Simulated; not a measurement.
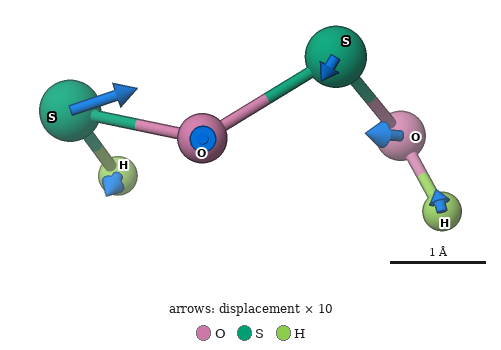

A relaxation of H2S2O2. The starting structure is drawn; blue arrows show the displacements, magnified 10 times. The two geometries are superimposed by the best rigid fit.

Style: ball-and-stick. Shown from a free direction.

Level of theory: RKS PBE0-D4/def2-TZVP. Set-up: force threshold 0.005 eV/Å; at most 200 steps.

Atoms of which element are displaced furthest, and by how much?

Sulfur: up to 0.076 Å, against 0.049 Å for oxygen.

What did the optimiser do to the structure, and how much energy did it gain?

The energy falls by 0.118 eV in 6 geometry steps. The largest force component goes from 1.4 to 0.0019 eV/Å. The atom that moves furthest after the best rigid fit is an S atom (0.076 Å). Largest moves by element: S 0.076 Å, O 0.049 Å, H 0.033 Å. Near-neighbour distances that change, for instance: O–S 1.762 → 1.689 Å, O–S 1.678 → 1.630 Å, H–S 1.369 → 1.347 Å, H–O 0.982 → 0.966 Å.

The PBE0-D4/def2-TZVP run behind this (6 atoms in its input) needed 35 s (wall time) on 2 threads of Arm Neoverse N1. Command: `dft run in.yaml --threads 2 --pin off --events-out ev --progress --plain --max-ram 4352MiB`. The host was shared, and the program was a development build.
